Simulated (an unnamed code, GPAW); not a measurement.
**Ballistic transport through graphene, current along armchair, 2 cells wide; a Na atom over a ring, cheap and dear**

How well does graphene, current along armchair, 2 cells wide; a Na atom over a ring conduct at low bias, and how far do basis and functional move the answer?

Calculated with GPAW 26.7.0 and the unnamed code; unnamed-code plane waves; Landauer transmission by layers, zero bias; PAW set soft_1, in the first sound run; inputs show where later runs differ.

## (1) The starting structure

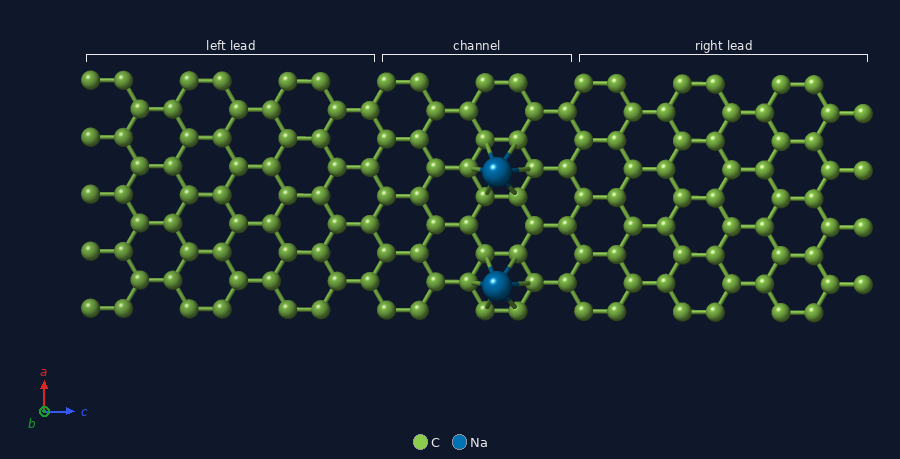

Start, viewed from the side, with the c axis across the page; carbon green, sodium blue. 2×1×1 cells are drawn. Some periodic images of atoms are drawn too.

The cell holds 65 atoms: 64 C and 1 Na. Its edges and angles: a = 4.920 Å, b = 12.000 Å, c = 34.087 Å, α = 90.0°, β = 90.0°, γ = 90.0°. Regions: left lead, 24 atoms (24 C); channel, 17 atoms (16 C and 1 Na); right lead, 24 atoms (24 C). Vacuum lies along b. The structure is stacked along c, and the current runs across the ab planes.

## (2) Plane-wave reference (PBE)

A plane-wave run comes first: its basis does not favour the atoms, so it serves as the reference for the orbital bases.

input.yaml reads:

```yaml
crystal:
  lattice:
    - [4.92, 0.0, 0.0]
    - [0.0, 12.0, 0.0]
    - [0.0, 0.0, 34.086759893]
  atoms:
    - { symbol: C, position: [0.0, 0.5, 0.01041875] }
    - { symbol: C, position: [0.5, 0.5, 0.01041875] }
    - { symbol: C, position: [0.0, 0.5, 0.05208125] }
    - { symbol: C, position: [0.5, 0.5, 0.05208125] }
    - { symbol: C, position: [0.25, 0.5, 0.07291875] }
    - { symbol: C, position: [0.75, 0.5, 0.07291875] }
    - { symbol: C, position: [0.25, 0.5, 0.11458125] }
    - { symbol: C, position: [0.75, 0.5, 0.11458125] }
    - { symbol: C, position: [0.0, 0.5, 0.13541875] }
    - { symbol: C, position: [0.5, 0.5, 0.13541875] }
    - { symbol: C, position: [0.0, 0.5, 0.17708125] }
    - { symbol: C, position: [0.5, 0.5, 0.17708125] }
    - { symbol: C, position: [0.25, 0.5, 0.19791875] }
    - { symbol: C, position: [0.75, 0.5, 0.19791875] }
    - { symbol: C, position: [0.25, 0.5, 0.23958125] }
    - { symbol: C, position: [0.75, 0.5, 0.23958125] }
    - { symbol: C, position: [0.0, 0.5, 0.26041875] }
    - { symbol: C, position: [0.5, 0.5, 0.26041875] }
    - { symbol: C, position: [0.0, 0.5, 0.30208125] }
    - { symbol: C, position: [0.5, 0.5, 0.30208125] }
    - { symbol: C, position: [0.25, 0.5, 0.32291875] }
    - { symbol: C, position: [0.75, 0.5, 0.32291875] }
    - { symbol: C, position: [0.25, 0.5, 0.36458125] }
    - { symbol: C, position: [0.75, 0.5, 0.36458125] }
    - { symbol: C, position: [0.0, 0.5, 0.38541875] }
    - { symbol: C, position: [0.5, 0.5, 0.38541875] }
    - { symbol: C, position: [0.0, 0.5, 0.42708125] }
    - { symbol: C, position: [0.5, 0.5, 0.42708125] }
    - { symbol: C, position: [0.25, 0.5, 0.44791875], spin: 0.5 }
    - { symbol: C, position: [0.75, 0.5, 0.44791875] }
    - { symbol: C, position: [0.25, 0.5, 0.48958125] }
    - { symbol: C, position: [0.75, 0.5, 0.48958125], spin: 0.5 }
    - { symbol: C, position: [0.0, 0.5, 0.51041875], spin: 0.5 }
    - { symbol: C, position: [0.5, 0.5, 0.51041875], spin: 0.5 }
    - { symbol: Na, position: [0.25, 0.683333333, 0.53124375] }
    - { symbol: C, position: [0.0, 0.5, 0.55208125], spin: 0.5 }
    - { symbol: C, position: [0.5, 0.5, 0.55208125] }
    - { symbol: C, position: [0.25, 0.5, 0.57291875], spin: 0.5 }
    - { symbol: C, position: [0.75, 0.5, 0.57291875] }
    - { symbol: C, position: [0.25, 0.5, 0.61458125] }
    - { symbol: C, position: [0.75, 0.5, 0.61458125] }
    - { symbol: C, position: [0.0, 0.5, 0.63541875] }
    - { symbol: C, position: [0.5, 0.5, 0.63541875] }
    - { symbol: C, position: [0.0, 0.5, 0.67708125] }
    - { symbol: C, position: [0.5, 0.5, 0.67708125] }
    - { symbol: C, position: [0.25, 0.5, 0.69791875] }
    - { symbol: C, position: [0.75, 0.5, 0.69791875] }
    - { symbol: C, position: [0.25, 0.5, 0.73958125] }
    - { symbol: C, position: [0.75, 0.5, 0.73958125] }
    - { symbol: C, position: [0.0, 0.5, 0.76041875] }
    - { symbol: C, position: [0.5, 0.5, 0.76041875] }
    - { symbol: C, position: [0.0, 0.5, 0.80208125] }
    - { symbol: C, position: [0.5, 0.5, 0.80208125] }
    - { symbol: C, position: [0.25, 0.5, 0.82291875] }
    - { symbol: C, position: [0.75, 0.5, 0.82291875] }
    - { symbol: C, position: [0.25, 0.5, 0.86458125] }
    - { symbol: C, position: [0.75, 0.5, 0.86458125] }
    - { symbol: C, position: [0.0, 0.5, 0.88541875] }
    - { symbol: C, position: [0.5, 0.5, 0.88541875] }
    - { symbol: C, position: [0.0, 0.5, 0.92708125] }
    - { symbol: C, position: [0.5, 0.5, 0.92708125] }
    - { symbol: C, position: [0.25, 0.5, 0.94791875] }
    - { symbol: C, position: [0.75, 0.5, 0.94791875] }
    - { symbol: C, position: [0.25, 0.5, 0.98958125] }
    - { symbol: C, position: [0.75, 0.5, 0.98958125] }
magnetization:
  spin_polarized: true
kpoints:
  mp_grid: { grid: [9, 1, 2] }
hamiltonian:
  xc: pbe
  pseudopotentials: { kind: paw, paw: { folder: soft_1 } }
scf:
  occupations: { method: fermi_dirac, width: 0.1 }
output:
  transmission: { leads: [[0, 8]], e_range: [-1.5, 1.5], de: 0.075, kmesh: [24, 1] }
  write_potential: true
  write_density: true
  volumetric_format: npy
```

Run with:

```bash
$ dft run input.yaml --threads 4 --pin off --max-ram 12288MiB --backend cpu --events-out ev --progress --plain --runs-dir out
```

Numbers of over 12 decimals in the logs are rounded to 6 here.

The log of the run:

```text
Engine: dft, aarch64-unknown-linux-gnu
Pseudopotentials: kind: paw
Pseudopotential: C, paw, valence charge 4, recommended cutoff 420 eV (normal), soft_1/C.paw
Pseudopotential: Na, paw, valence charge 9, recommended cutoff 420 eV (normal), soft_1/Na.paw
Functional definition: PBE
  parameter kappa = 0.804
  parameter beta = 0.066725
  exchange = pbe_x(kappa = kappa, mu = beta*pi^2/3)
  correlation = pbe_c(beta = beta)
Crystal: 65 atoms, lattice volume = 2012.482 Å³
Basis set: ecut = 420 eV, 39313 PW (Γ)
Bands: 199, of which v1, the nominal top of the filled ones, is band 133 counted from 1 (132 counted from 0)
Symmetry: 1 space group operations
Space group: P1 (ITA 1), of the structure as read, at distance tolerance 1.3e-4 Å
Magnetic group: BNS 1.1 (UNI 1), of the structure as read, at distance tolerance 1.3e-4 Å
k-points: 10 of 18 (time reversal used)
Non-local potential: C, projectors of the file, l = 0: 2, l = 1: 2, l = 2: 1
Non-local potential: Na, projectors of the file, l = 0: 3, l = 1: 2, l = 2: 1
PAW form: soft (Blöchl's): semilocal exchange-correlation on the pseudo side does not see the compensation charge
PAW one-centre angular grid: C, 110 points (default); XC on 64 Gauss nodes
PAW one-centre angular grid: Na, 110 points (default); XC on 64 Gauss nodes
Initial density: superposition of atomic densities (neutral atoms: chi_scale 0, normalization atom)
Starting moments: Σ|m| = 3 μB on 6 of 65 sites
Initial wavefunctions: pseudopotential atomic-orbital guess
Functional: x = pbe(κ = 0.804, μ = 0.219515), c = pbe(β = 0.066725)
SCF iter   1: F=—  HF=-17586.829386 eV  |F-HF|=—  |Δ(HF+E_count)|=         —  Δρ=3.58e-2 (↑3.38e-2 ↓3.58e-2)  dr2=9.40e1  dr2_m=5.00e-1  M=0.155 μB ∫|m|=0.508 μB  β_m=0.30  ethr=3.10e-3  ⟨swp⟩=10.6  Hψ=25657  notcnv=0  defer=577
preconditioner: auto → LDOS  [metal: Δε(μ)=0.082 eV  Ē_g=16.518 eV  σ=0.100 eV  W_gap=0.20  n_scr=256 (ndim 8)  ℏωp=13.4 eV  f_vac=0.635  D(μ)=2.93/eV (n_scr^D=4)]
spin=Collinear: LDOS preconditioning applied to the charge; magnetization (m = ρ↑ − ρ↓) channel mixes plain (no charge-response kernel on spin).
SCF iter   2: F=—  HF=-17559.162842 eV  |F-HF|=—  |Δ(HF+E_count)|=    2.77e1  Δρ=2.21e-2 (↑2.08e-2 ↓2.21e-2)  dr2=3.34e1  dr2_m=2.61e-1  M=0.151 μB ∫|m|=0.406 μB  β_m=0.30  ethr=3.10e-3  ⟨swp⟩=4.0  Hψ=7886  notcnv=0  defer=948
SCF iter   3: F=—  HF=-17546.658321 eV  |F-HF|=—  |Δ(HF+E_count)|=    1.25e1  Δρ=5.57e-3 (↑5.57e-3 ↓4.82e-3)  dr2=5.02e0  dr2_m=1.46e-1  M=0.030 μB ∫|m|=0.327 μB  β_m=0.30  ethr=3.10e-3  ⟨swp⟩=15.4  Hψ=19111  notcnv=0  defer=908
SCF iter   4: F=—  HF=-17546.472144 eV  |F-HF|=—  |Δ(HF+E_count)|=   1.86e-1  Δρ=4.77e-3 (↑4.77e-3 ↓4.28e-3)  dr2=3.60e0  dr2_m=7.89e-2  M=0.027 μB ∫|m|=0.245 μB  β_m=0.30  ethr=1.90e-3  ⟨swp⟩=2.4  Hψ=4658  notcnv=0  defer=908
SCF iter   5: F=—  HF=-17546.276300 eV  |F-HF|=—  |Δ(HF+E_count)|=   1.96e-1  Δρ=2.58e-3 (↑1.99e-3 ↓2.58e-3)  dr2=7.56e-1  dr2_m=3.87e-2  M=0.080 μB ∫|m|=0.199 μB  β_m=0.30  ethr=1.36e-3  ⟨swp⟩=6.5  Hψ=7323  notcnv=0  defer=931
SCF iter   6: F=—  HF=-17546.136816 eV  |F-HF|=—  |Δ(HF+E_count)|=   1.39e-1  Δρ=1.31e-3 (↑1.28e-3 ↓1.31e-3)  dr2=6.88e-2  dr2_m=2.18e-2  M=0.053 μB ∫|m|=0.162 μB  β_m=0.30  ethr=2.85e-4  ⟨swp⟩=6.5  Hψ=6947  notcnv=0  defer=896
SCF iter   7: F=—  HF=-17546.148658 eV  |F-HF|=—  |Δ(HF+E_count)|=   1.18e-2  Δρ=8.95e-4 (↑7.61e-4 ↓8.95e-4)  dr2=2.40e-2  dr2_m=1.20e-2  M=0.045 μB ∫|m|=0.133 μB  β_m=0.30  ethr=2.60e-5  ⟨swp⟩=3.5  Hψ=6748  notcnv=0  defer=888
Mixer restart at iter 7: flushing history
spin-set hold released at iteration 7 (site moments contracting): the magnetisation degrees of freedom join the quasi-Newton model from the next iteration; the mixer history was flushed
SCF iter   8: F=—  HF=-17546.152671 eV  |F-HF|=—  |Δ(HF+E_count)|=   4.01e-3  Δρ=6.73e-4 (↑5.73e-4 ↓6.73e-4)  dr2=1.41e-2  dr2_m=6.79e-3  M=0.036 μB ∫|m|=0.108 μB  β_m=0.65  ethr=9.04e-6  ⟨swp⟩=2.0  Hψ=3507  notcnv=0  defer=882
SCF iter   9: F=—  HF=-17546.158328 eV  |F-HF|=—  |Δ(HF+E_count)|=   5.66e-3  Δρ=6.33e-5 (↑6.16e-5 ↓6.33e-5)  dr2=4.24e-4  dr2_m=6.26e-5  M=0.011 μB ∫|m|=0.031 μB  β_m=0.82  ethr=5.33e-6  ⟨swp⟩=2.7  Hψ=6248  notcnv=0  defer=882
[...]
SCF iter  21: F=-17546.162662 eV  HF=-17546.165381 eV  |F-HF|=2.72e-3  |Δ(HF+E_count)|=   2.11e-4  Δρ=6.56e-5 (↑6.56e-5 ↓4.61e-5)  dr2=3.81e-3  dr2_m=5.61e-6  M=0.328 μB ∫|m|=0.329 μB  β_m=0.68  ethr=2.60e-10  ⟨swp⟩=6.9  Hψ=10514  notcnv=0  defer=877  recentre
SCF iter  22: F=-17546.163398 eV  HF=-17546.162831 eV  |F-HF|=5.67e-4  |Δ(HF+E_count)|=   2.55e-3  Δρ=5.19e-5 (↑5.19e-5 ↓5.11e-5)  dr2=1.92e-5  dr2_m=4.75e-5  M=0.220 μB ∫|m|=0.220 μB  β_m=0.68  ethr=2.60e-10  ⟨swp⟩=8.5  Hψ=12990  notcnv=0  defer=873  recentre
SCF iter  23: F=-17546.164633 eV  HF=-17546.164937 eV  |F-HF|=3.04e-4  |Δ(HF+E_count)|=   2.11e-3  Δρ=4.39e-5 (↑4.39e-5 ↓1.94e-5)  dr2=6.15e-4  dr2_m=1.10e-5  M=0.297 μB ∫|m|=0.298 μB  β_m=0.56  ethr=2.60e-10  ⟨swp⟩=7.3  Hψ=11916  notcnv=0  defer=871
SCF iter  24: F=-17546.164961 eV  HF=-17546.165005 eV  |F-HF|=4.38e-5  |Δ(HF+E_count)|=   6.76e-5  Δρ=1.77e-5 (↑1.77e-5 ↓9.20e-6)  dr2=1.22e-4  dr2_m=1.97e-6  M=0.308 μB ∫|m|=0.310 μB  β_m=0.55  ethr=2.60e-10  ⟨swp⟩=6.2  Hψ=9809  notcnv=0  defer=871
SCF iter  25: F=-17546.165001 eV  HF=-17546.165000 eV  |F-HF|=9.50e-7  |Δ(HF+E_count)|=   4.24e-6  Δρ=7.40e-6 (↑7.40e-6 ↓6.09e-6)  dr2=2.65e-5  dr2_m=4.36e-7  M=0.312 μB ∫|m|=0.313 μB  β_m=0.77  ethr=2.60e-10  ⟨swp⟩=5.0  Hψ=8866  notcnv=0  defer=871
SCF iter  26: F=-17546.165017 eV  HF=-17546.165016 eV  |F-HF|=9.06e-7  |Δ(HF+E_count)|=   1.57e-5  Δρ=6.19e-6 (↑5.34e-6 ↓6.19e-6)  dr2=2.81e-6  dr2_m=4.20e-7  M=0.305 μB ∫|m|=0.306 μB  β_m=0.73  ethr=2.60e-10  ⟨swp⟩=5.6  Hψ=8753  notcnv=0  defer=871
SCF iter  27: F=-17546.165019 eV  HF=-17546.165019 eV  |F-HF|=3.53e-7  |Δ(HF+E_count)|=   3.07e-6  Δρ=1.73e-6 (↑1.27e-6 ↓1.73e-6)  dr2=4.67e-7  dr2_m=1.95e-8  M=0.307 μB ∫|m|=0.307 μB  β_m=0.80  ethr=2.60e-10  ⟨swp⟩=4.5  Hψ=6631  notcnv=0  defer=871
SCF iter  28: F=-17546.165020 eV  HF=-17546.165020 eV  |F-HF|=1.96e-8  |Δ(HF+E_count)|=   5.71e-7  Δρ=1.08e-6 (↑1.08e-6 ↓9.15e-7)  dr2=2.29e-7  dr2_m=6.51e-9  M=0.307 μB ∫|m|=0.308 μB  β_m=0.74  ethr=1.76e-10  ⟨swp⟩=3.8  Hψ=5992  notcnv=0  defer=872
SCF iter  29: F=-17546.165020 eV  HF=-17546.165020 eV  |F-HF|=4.67e-8  |Δ(HF+E_count)|=   1.89e-7  Δρ=3.64e-7 (↑3.64e-7 ↓3.61e-7)  dr2=6.70e-8  dr2_m=6.10e-10  M=0.307 μB ∫|m|=0.308 μB  β_m=0.70  ethr=3.77e-11  ⟨swp⟩=41.3  Hψ=42866  notcnv=0
SCF iter  30: F=-17546.165020 eV  HF=-17546.165020 eV  |F-HF|=6.18e-11  |Δ(HF+E_count)|=   2.75e-9  Δρ=1.19e-7 (↑1.19e-7 ↓8.07e-8)  dr2=2.64e-9  dr2_m=1.13e-10  M=0.307 μB ∫|m|=0.308 μB  ethr=2.53e-11  ⟨swp⟩=3.4  Hψ=9451  notcnv=0
SCF 1 converged in 30 iterations: F = -17546.165020 eV  dr2 = 2.64e-9
  greatest PAW one-centre occupation: 0.999 electrons in one spin orbital (limit 2), on the Na atom at site 34 (counted from 0), in its partial waves of l = 0
at 7 of the mixer's solves, the last at iteration 20, it left a direction of its history that read negative out of its fit and stepped the other way along it
transmission: 118 of 1144 steps passed
transmission: 230 of 1144 steps passed
[...]
transmission: 1144 of 1144 steps passed
WARN: The output density's exchange-correlation potential varies sharply where the density is thin. Do not read a vacuum level from v_tot or v_xc, or from such a field of the output density. On a cell that repeats whose density bears no net charge and no dipole along the vacuum's axis use v_es (v_loc + v_h of the components); under efield.dipole_correction with no amplitude use v_es + v_field, which holds any externa [...]
SCF converged after 30 iterations
Magnetization: 0.3070 μB (132.6535 up, 132.3465 down)
Absolute magnetization: 0.3081 μB (∫|ρ↑−ρ↓|, with the PAW one-centre terms)
Spin contamination: 0.0507 ħ² per cell (⟨S²⟩ above its minimum at these occupations)
Per-site moments (μB) at R_I (Å): [(1.3880451608166147e-6, 0.585808), (1.3743717657661418e-6, 0.585808), (1.6656664765622134e-6, 0.585808), (1.6695437928328774e-6, 0.585808), (1.0123782142490133e-6, 0.585808), (9.535381894202626e-7, 0.585808), (2.2132526204954217e-6, 0.585808), (2.148532180126821e-6, 0.585808), (7.593759302424927e-7, 0.585808), (7.613742417585599e-7, 0.585808), (2.8207438121277945e-6, 0.585808), (2.8 [...]
Free energy (F): -17546.165020 eV
Harris-Foulkes:  -17546.165020 eV  (|F-HF|=6.18e-11)
Internal energy: -17546.039615 eV  (E = F + TS)
E sigma→0 (E₀):  -17546.102318 eV
Entropy (-TS):   -0.125404 eV (-1.929 meV/atom)
Fermi energy:    -0.378691 eV
--- Per-component energies (eV) ---
  E_band       = -2836.128559
  E_kinetic    = 5794.586677
  E_local      = -61607.215343  (includes V_loc(G=0)·N_el)
  E_nonlocal   = 1779.868707
  E_hartree    = 27775.734157
  E_xc         = -3045.648045
  E_vxc        = -3752.532842  (∫ρ·V_xc dr)
  E_paw        = -6701.130938  (= ΣΔE_a)
  E_vpaw       = -602.302158  (= ΣTr[D̂ρ^β])
  E_aug_tail   = 0.001067  (compensation charges beyond the density's cutoff)
  E_ewald      = 18457.764103
  E_smearing   = -0.125404  (= −TS)
  E_closure    = 0.000000  (closes the sum)
  Σ components = -17546.165020   (vs F -17546.165020, Δ=0.00e0)
--- Band table (eV; the first three rows and the last of 20) ---
  k-point 0 ↑: bands = [... 129 lower, -3.1232, -3.0076, -3.0076, -0.5816, 0.3663, 0.4723, 0.6769, 0.9320, ... 62 higher]
  k-point 1 ↑: bands = [... 129 lower, -3.1226, -3.0077, -3.0077, -0.5816, 0.3664, 0.4725, 0.7278, 0.9230, ... 62 higher]
  k-point 2 ↑: bands = [... 129 lower, -2.6154, -2.4995, -2.4040, -0.5062, 0.1864, 0.4179, 0.6618, 0.7470, ... 62 higher]
  k-point 9 ↓: bands = [... 129 lower, -2.1566, -1.9071, -1.6443, -0.1533, 0.2092, 0.2528, 0.6708, 0.9536, ... 62 higher]
--- Transmission ---
  basis      : 517 plane waves across, 44 finite elements along
  points     : 13, standing for a mesh of 24 x 1
  energies   : 41 from -1.500000 to 1.500000 eV about the Fermi level, 0.075000 eV apart; the leads are filled to 0.000000 eV, and channels, transmission and decay are at -0.000000 eV
  crystal 0  : C8, at the sites [0, 8], period 4.2608 Å, over 28.76 Å; its Hamiltonian steps by up to 106.4 meV: too much for a lead, lay more layers or, if its atoms are ordered, name the step of that order
    offset         : up to 0.0000 Å between an atom of the period and one for which it stands
    channels       : 8.333333e-2 up, 8.333333e-2 down
    conductance    : none, the energies end too early or step too widely for 300 K: set another output.transmission.e_range or a lower de, or, where they end at an eighth of basis.ecutwfc, a higher one
    slowest decay  : 0.0315 /Å at (0.3750, 0.0000)
  junction   : crystal 0 to crystal 0, 0.71 to 30.54 Å
    transmission   : 8.211688e-2 up, 8.214121e-2 down
    conductance    : none, the energies end too early or step too widely for 300 K: set another output.transmission.e_range or a lower de, or, where they end at an eighth of basis.ecutwfc, a higher one
```

The job ended after 1.5 h (4 threads of Arm Neoverse V1, shared host; peak memory 12 GiB; 5.8 h of CPU time).

Numbers from this step:

```yaml
free_energy: -17546.1650 eV
smearing_term_ts: 0.1254 eV
total_moment: 0.3070 μB
absolute_magnetization: 0.3081 μB
symmetry_operations: 1
lead_level: 0 eV from the Fermi level
transmission_spin_up: 0.08212
transmission_spin_down: 0.08214
open_channels_spin_up: 0.08333
open_channels_spin_down: 0.08333
step_of_the_lead_s_potential: 106.4 meV
offset_of_the_lead: 0 Å
slowest_decay_in_the_lead: 0.0315 Å⁻¹
```

Each spin. Transmission, zone mean against energy, zero at the Fermi level:

```csv
energy (eV),T up,T down
-1.50,0.390,0.391
-1.35,0.332,0.333
-1.12,0.257,0.257
-0.97,0.212,0.212
-0.82,0.173,0.173
-0.60,0.120,0.120
-0.45,0.0826,0.0826
-0.30,0.0819,0.0819
-0.07,0.0823,0.0823
0.00,0.0821,0.0821
0.07,0.0831,0.0831
0.30,0.240,0.240
0.45,0.354,0.354
0.60,0.446,0.446
0.82,0.627,0.628
0.97,0.705,0.705
1.12,0.869,0.874
1.35,1.16,1.16
1.50,1.72,1.72
```

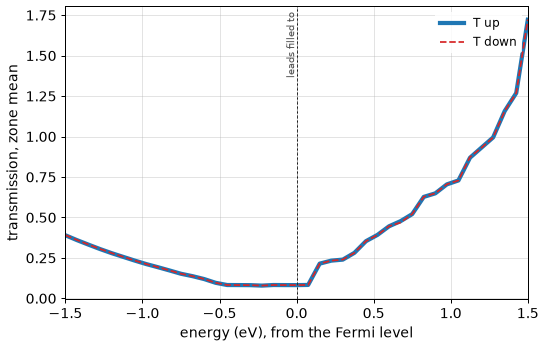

Transmission, zone mean, plotted against energy.

Each spin. The open channels, zone mean, lead up = lead down by energy, zero at the Fermi level:

```csv
energy (eV),"open channels, zone mean, lead up = lead down"
-1.50,0.75
-1.27,0.667
-1.05,0.5
-0.82,0.333
-0.60,0.25
-0.38,0.0833
-0.15,0.0833
0.00,0.0833
0.15,0.25
0.38,0.333
0.60,0.5
0.82,0.667
1.05,0.75
1.27,1.08
1.50,2.21
```

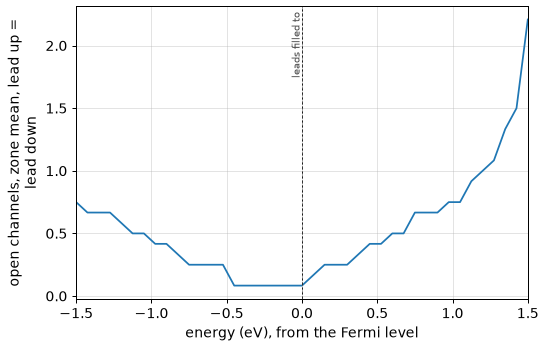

Open channels, zone mean, lead up = lead down against energy.

At -0.0000 eV from the Fermi level; k in fractions of b1, b2; points that symmetry leaves. k resolved, by row:

```csv
spin,k1,k2,weight,t_junction_0,channels_crystal_0
up,0,0,0.04167,0,0
up,0.04167,0,0.08333,0,0
up,0.08333,0,0.08333,0,0
up,0.125,0,0.08333,0,0
up,0.1667,0,0.08333,0,0
up,0.2083,0,0.08333,0,0
up,0.25,0,0.08333,0,0
up,0.2917,0,0.08333,0,0
up,0.3333,0,0.08333,0.9854,1
up,0.375,0,0.08333,0,0
up,0.4167,0,0.08333,0,0
up,0.4583,0,0.08333,0,0
up,0.5,0,0.04167,0,0
dn,0,0,0.04167,0,0
dn,0.04167,0,0.08333,0,0
dn,0.08333,0,0.08333,0,0
dn,0.125,0,0.08333,0,0
dn,0.1667,0,0.08333,0,0
dn,0.2083,0,0.08333,0,0
dn,0.25,0,0.08333,0,0
dn,0.2917,0,0.08333,0,0
dn,0.3333,0,0.08333,0.9857,1
dn,0.375,0,0.08333,0,0
dn,0.4167,0,0.08333,0,0
dn,0.4583,0,0.08333,0,0
dn,0.5,0,0.04167,0,0
```

Crystal 0, spin up, k parallel (0, 0); distinct values, listed up to 1.5 1/Å. The Im kz of the slowest decaying states by energy, zero at the Fermi level:

```csv
energy (eV),decay 1 (Å⁻¹),decay 2 (Å⁻¹),decay 3 (Å⁻¹),decay 4 (Å⁻¹)
-1.500,0.201,0.364,0.451,0.471
-0.975,0.219,0.405,0.488,0.489
-0.525,0.222,0.435,0.478,0.479
0.000,0.211,0.444,0.444,0.463
0.525,0.183,0.382,0.383,0.486
0.975,0.141,0.295,0.296,0.503
1.500,0.520,0.539,0.540,0.556
```

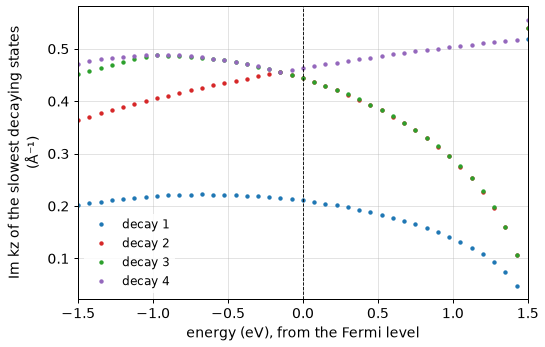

Im kz of the slowest decaying states against energy.

[end of part 1 of 4]

[Logs are printed without paths, hosts, clocks, repeated set-up lines and the standing remarks that a program may print on its own settings, such as how far it seeks lower states.]

[Hosts, paths, dates, database ids (printed as entryN), source tags and the programs' standing remarks are cut or masked in the printed files.]
